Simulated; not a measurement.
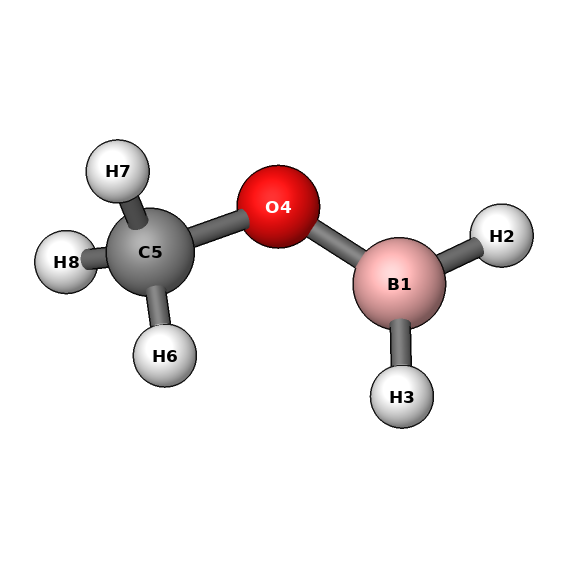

The questions are on Mulliken charges. The computed structure is the end point of a PBE0-D4/def2-TZVP optimisation. Properties computed with RKS PBE0-D4/def2-TZVP.

Give the Mulliken charges atom by atom.

```csv
atom,value (e)
B1,0.04
H2,0.00
H3,−0.02
O4,−0.21
C5,−0.19
H6,0.11
H7,0.13
H8,0.13
```

Mulliken values depend strongly on the basis set and can even reverse the polarity of a bond.

Cost: a run of the PBE0-D4/def2-TZVP relaxation behind this (8 atoms in its input) took 13 s of wall time on 4 threads of Arm Neoverse N1. The host was shared, and the program was a development build.
